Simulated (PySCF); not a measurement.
Atomic calculation, with input and output: In⁻

System: In⁻, configuration 1s2 2s2 2p6 3s2 3p6 3d10 4s2 4p6 4d10 5s2 5p2, multiplicity 3.
Method: unrestricted HSE06, dyall-av2z, non-relativistic, point nucleus (PySCF).

### The input
```python
from pyscf import gto, scf, dft, mp, cc
import basis_set_exchange as bse
mol = gto.M(atom="In 0 0 0", charge=-1, spin=2, symmetry="D2h",
            basis=gto.basis.parse(bse.get_basis("dyall-av2z", elements=["In"], fmt="nwchem")))
mf = dft.UKS(mol, xc="HSE06")
mf.irrep_nelec = {'Ag': (9, 9), 'B1g': (2, 2), 'B2g': (2, 2), 'B3g': (2, 2), 'B1u': (4, 3), 'B2u': (4, 3), 'B3u': (3, 3)}
mf.kernel()
```

The script is an equivalent of what the driver set up; the driver started from orbitals of its own, so the log can be shorter than this script's would be, and it computed the properties (radii, ⟨L²⟩, response) afterwards. It held the occupations shell by shell, which the script's counts by irreducible representation don't always enforce.

Hardware: 1 CPU thread, shared host.

### The program's output (extracts)
```
damping factor = 0
level_shift factor = 0
DIIS = <class 'pyscf.scf.diis.CDIIS'>
diis_start_cycle = 1
diis_space = 10
diis_damp = 0
SCF conv_tol = 1e-09
SCF conv_tol_grad = None
number electrons alpha = 26  beta = 24
XC functionals = HSE06
    J. Heyd, G. E. Scuseria, and M. Ernzerhof.,  J. Chem. Phys. 118, 8207 (2003)
    J. Heyd, G. E. Scuseria, and M. Ernzerhof.,  J. Chem. Phys. 124, 219906 (2006)
    A. V. Krukau, O. A. Vydrov, A. F. Izmaylov, and G. E. Scuseria.,  J. Chem. Phys. 125, 224106 (2006)
cycle= 1 E= -5742.17468201651  delta_E= -0.0186  |g|= 0.0256  |ddm|= 0.295
cycle= 2 E= -5742.17465599484  delta_E= 2.6e-05  |g|= 0.0186  |ddm|= 0.153
cycle= 3 E= -5742.1750586178  delta_E= -0.000403  |g|= 0.0146  |ddm|= 0.097
cycle= 4 E= -5742.17512432222  delta_E= -6.57e-05  |g|= 0.00133  |ddm|= 0.0175
cycle= 5 E= -5742.17512684419  delta_E= -2.52e-06  |g|= 0.000108  |ddm|= 0.00606
cycle= 6 E= -5742.17512686028  delta_E= -1.61e-08  |g|= 1.2e-05  |ddm|= 0.000524
cycle= 7 E= -5742.17512686056  delta_E= -2.81e-10  |g|= 1.66e-06  |ddm|= 7.04e-05
converged SCF energy = -5742.17512686056  <S^2> = 2.0030458  2S+1 = 3.0020299
```

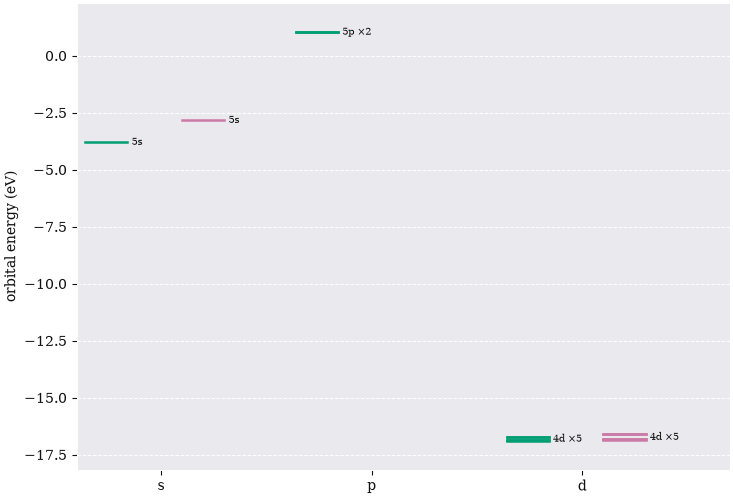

Figure 1. Orbital energies of the mean field, from the top down to −16.9 eV, by angular momentum, α spin at the left of each column and β at the right; ×n counts the orbitals under one label. The highest filled orbital is 5p α at 1.04 eV, the lowest empty one p α at 1.60 eV. A filled level above zero isn't a property of the atom (see the remarks).

### Results in brief

- outcome: converged; a filled orbital lies above zero
- total energy: −5742.1751 hartree
- kinetic energy: 5739.8729 hartree
- ⟨S²⟩: 2.003
- ⟨L²⟩: 2.01
- SCF iterations: 7
- CPU time: 5.8 s (integrals apart)

### Notes

The highest filled orbital (5p, 1.04 eV) lies above zero. That is common for anions, where the functional's self-interaction leaves the outer electrons unbound; only the finite basis holds them, so such levels depend on it. Relativity is left out, which matters for an atom this heavy.
